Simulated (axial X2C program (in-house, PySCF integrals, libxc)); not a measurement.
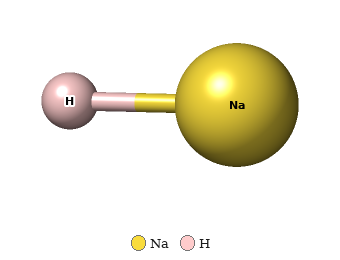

Fig. 1: The molecule at the reference distance of 1.887 Å.

Relativistic diatomic calculation, with input and output: NaH

- system: NaH, single determinant with M_S = 0 and |Λ| = 0.
- method: r2SCAN, spin-free X2C-1e, Na dyall-v4z, H dyall-v4z (cores contracted) (axial X2C program (in-house, PySCF integrals, libxc))

Input file:
```
{"zs": [11, 1], "q": 0, "bas": ["dyall-v4z", "dyall-v4z"], "levels": ["PBE0", "HF", "r2SCAN", "PBE50"], "cc": false, "r0": 1.87, "npts": 10, "nst": 2, "ntry": 6}
```

The line is the task of a batch: nuclear charges, charge, bases, the levels to run, a first guess of the distance and further settings. This report covers r2SCAN without spin-orbit coupling. The log is that of the reference distance 1.887 Å.

The run was one of a batch that the task file lists, launched with:
```bash
python <driver script> task.json out
```

The program's output:
```
spin-free X2C-1e  r2SCAN
basis functions 150  fitting functions 621  grid points 4348
iter        total energy     max residual
   1       -163.034403859     1.76e-02
   2       -163.034731178     2.24e-03
   3       -163.034809049     2.49e-03
   4       -163.034821805     4.64e-04
   5       -163.034822142     2.09e-04
   6       -163.034822326     2.49e-05
   7       -163.034822328     4.53e-06
converged
one-electron -235.09032491  Coulomb 83.76874630  exact exchange 0.00000000  xc functional -14.79800753  nuclear repulsion 3.08476382
```

The points of the curve:

| R (Å) | E (hartree) | dipole (D; origin at the first atom, positive when the second is positive) | highest filled (eV) | lowest empty (eV) |
| --- | --- | --- | --- | --- |
| 1.642 | −163.027079 | −5.78 | −4.37 | −1.00 |
| 1.717 | −163.031308 | −5.96 | −4.33 | −1.06 |
| 1.774 | −163.033277 | −6.09 | −4.30 | −1.10 |
| 1.830 | −163.034404 | −6.22 | −4.27 | −1.15 |
| 1.887 | −163.034822 | −6.35 | −4.23 | −1.20 |
| 1.953 | −163.034570 | −6.51 | −4.20 | −1.26 |
| 2.019 | −163.033670 | −6.67 | −4.16 | −1.33 |
| 2.104 | −163.031778 | −6.86 | −4.11 | −1.41 |
| 2.208 | −163.028631 | −7.10 | −4.05 | −1.52 |
| 2.359 | −163.022978 | −7.44 | −3.97 | −1.67 |

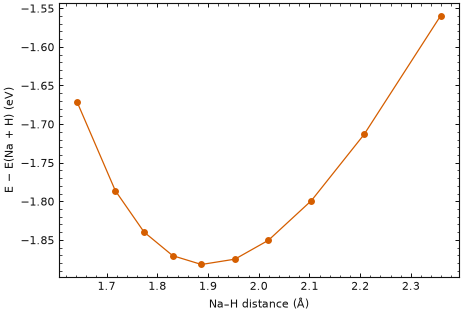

Fig. 2: Energy at 10 bond lengths, for one set of occupations held fixed; the line joins the points. A polynomial of degree 6 through 9 points gives rₑ = 1.897 Å, ωₑ = 1169 cm⁻¹, ωₑxₑ = 23 cm⁻¹ and Bₑ = 4.851 cm⁻¹. The minimum lies 1.88 eV below Na + H, each computed as one determinant at the same level.

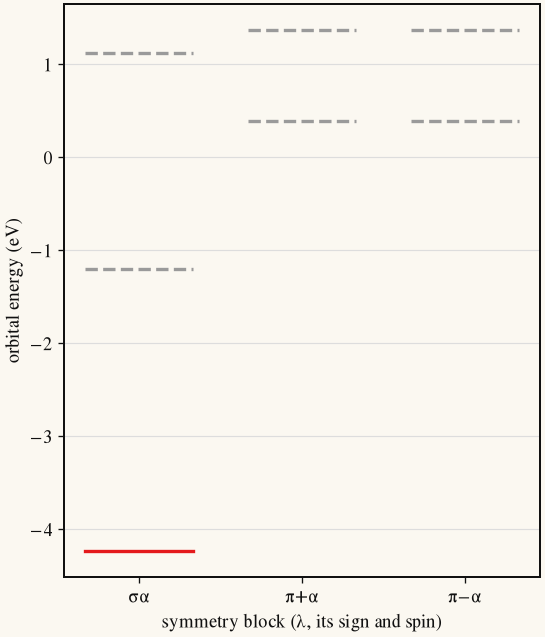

Fig. 3: Orbital energies near the frontier at 1.89 Å, filled (solid) and empty (dashed); a label such as π−α means λ = −1 and α spin, and the β levels equal the α ones. The highest filled orbital (σα; 58 % H s, 27 % Na s) lies at −4.23 eV, the lowest empty one (σα; 54 % Na s, 38 % Na p) at −1.20 eV.

Summary:

- outcome: converged
- bond length rₑ: 1.897 Å
- ωₑ: 1169 cm⁻¹
- energy at the minimum: −163.03483 hartree
- depth below the fragments: 1.88 eV
- hardware: 1 thread of Arm Neoverse N1, 16 GiB of memory available, shared host
- wall time: 4.6 s
- peak memory: 0.27 GiB
